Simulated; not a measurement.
# Te2Pt monolayer (1T): optical mode 2 A1g against strain, fitted and tested on a withheld row

System: Te2Pt monolayer (1T), 1 Pt and 2 Te in the cell. From the study “Te2Pt monolayer (1T) under biaxial strain in the plane of the sheet”.

Method: DFT LDA, scalar-relativistic, plane waves, PAW; PAW set soft_1. Settings shared by all rows: cutoff 420 eV. These are harmonic frequencies at zero temperature: anharmonic shifts, linewidths and thermal expansion are left out. Spin-orbit coupling is left out, which can matter for the heavy elements here. The starting cell was built on a prototype and not taken from a measurement. The PAW files were made for PBE; the program adapts parts of them to the functional of the run, but their partial waves stay those of PBE, an approximation that was not tested in this session. Only the zone centre was solved, so an instability at another wavevector cannot show here. In a sheet the LO-TO splitting vanishes at the zone centre, so no such term is missing here.

Optical modes are counted from below at rest and tracked from member to member by their patterns, and modes that stay within 0.3 cm⁻¹ of each other stand once; labels, where given, are those at rest; the cell is clamped and the atoms are relaxed.

The table, with one value held back:

```csv
strain (%),optical mode 2 A1g (cm⁻¹)
-3,162.18
-2,?
-1,160.50
0,159.33
1,157.91
2,156.25
3,154.29
4,152.01
5,149.30
```

Q: Fit the rows given and predict the optical mode 2 A1g at strain = -2 %.

**Law.** A mode that keeps its pattern shifts smoothly with strain, linearly at first; a cubic holds the slope and its change. In symbols, ω = c0 + c1 x + c2 x² + c3 x³, x in %, with optical mode 2 A1g in cm⁻¹.

**Fit.** Least squares on 8 rows gives c0 = 159.327, c1 = -1.271, c2 = -0.12118 and c3 = -0.0050226.

```csv
strain (%),computed,fit,computed − fit
-3,162.18,162.185,-0.005
-1,160.50,160.482,0.018
0,159.33,159.327,0.003
1,157.91,157.930,-0.020
2,156.25,156.260,-0.010
3,154.29,154.288,0.002
4,152.01,151.983,0.027
5,149.30,149.315,-0.015
```

At zero strain the mode shifts by -1.27 cm⁻¹, or -0.798 %, for each percent of strain.

**Prediction.** At strain = -2 % the law predicts 161.424 cm⁻¹. The computed value is 161.44 cm⁻¹, 0.016 above the prediction (under 0.1 % of it). The row lies between fitted rows, so this is an interpolation. The miss is about equal to the rms residual of the fit, 0.015.

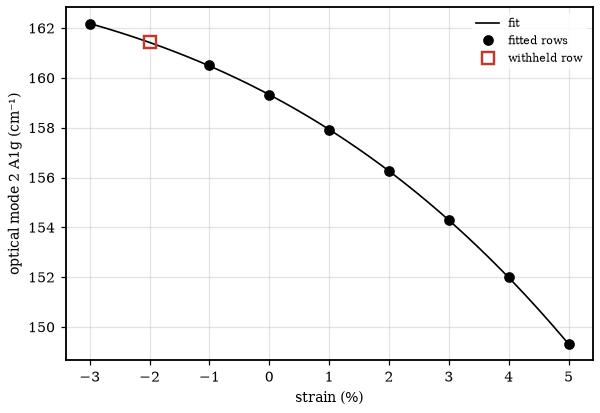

The rows, the fitted law and the withheld row.

Measured cost of this study's runs, whether or not they are used above (LDA, Te2Pt, 3 atoms, cutoff 420 eV), all on 4 threads of Arm Neoverse V2, shared host:

| run | k-mesh | runs | wall time |
| --- | --- | --- | --- |
| cell relaxation | 6×6×1 | 1 | 9.1 s |
| cell relaxation | 9×9×1 | 2 | 7.8 to 15 s each |
| DFPT phonons | 9×9×1 | 9 | 60 to 77 s each |
| relaxation of atoms | 9×9×1 | 8 | 12 to 16 s each |

[Logs are printed without paths, hosts, clocks, repeated set-up lines and the standing remarks that a program may print on its own settings, such as how far it seeks lower states.]

[Hosts, paths, dates, database ids (printed as entryN), source tags and the programs' standing remarks are cut or masked in the printed files.]
